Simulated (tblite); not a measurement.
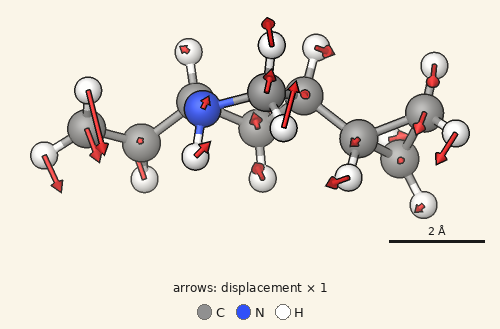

This is a relaxation of C9H15N. The starting structure is drawn; red arrows show the displacements, at their true length. The two geometries are superimposed by the best rigid fit.

The picture is a ball-and-stick view, seen from a free direction.

Computed with GFN2-xTB geometry optimisation, gas phase (tblite). 

Question: What did the optimiser do to the structure, and how much energy did it gain?

Answer: After 188 geometry steps the energy has fallen by 0.946 eV. An H atom moves most after the best rigid fit: 1.58 Å. Largest moves by element: H 1.58 Å, C 0.85 Å, N 0.33 Å. Among the contacts that change: C–H 1.133 → 1.079 Å, H–N 1.061 → 1.017 Å, C–C 1.359 → 1.320 Å, C–C 1.518 → 1.552 Å. Bond angles that change, for instance: C–C–C 114.5° → 125.4°, C–C–H 123.1° → 114.0°, C–C–N 105.5° → 114.5°. Among other motions, torsion angles change about C–C by about 40°, C–C by about 35°, C–C by about 30°.
